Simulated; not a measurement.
# Layer-resolved density of states of 1T-GeS₂ monolayer

The density of states of 1T-GeS₂ monolayer, projected onto the atoms of each layer (PBE-D3(BJ), 18 × 18 k-points in the plane). Symbols along the top name the layers, the dashed line is the valence edge. The brightest or darkest 1 % of values share one colour.

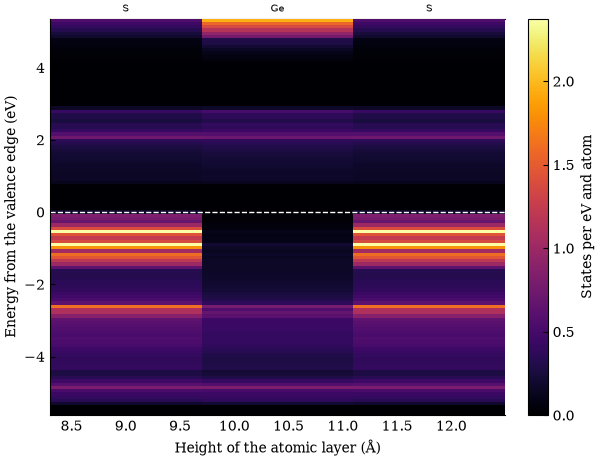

On this mesh of k-points the gap is 0.72 eV, and no layer has states in it. In the top 1 eV of the valence band the S layers at 9.0 and 11.8 Å have the most states per atom (1.45 per eV), in the lowest 1 eV of the conduction band the Ge layer at 10.4 Å (0.19). Whether such a sheet can be made isn't tested here.

Unless a measurement is named, the values are calculated.

The run (SCF, bands and DOS, PBE-D3(BJ), GeS2, 3 atoms, k-mesh 18×18×1, cutoff 420 eV) took 13 s on 2 threads of Intel Xeon Platinum 8259CL at 2.50GHz (Skylake/Cascade Lake), shared host.
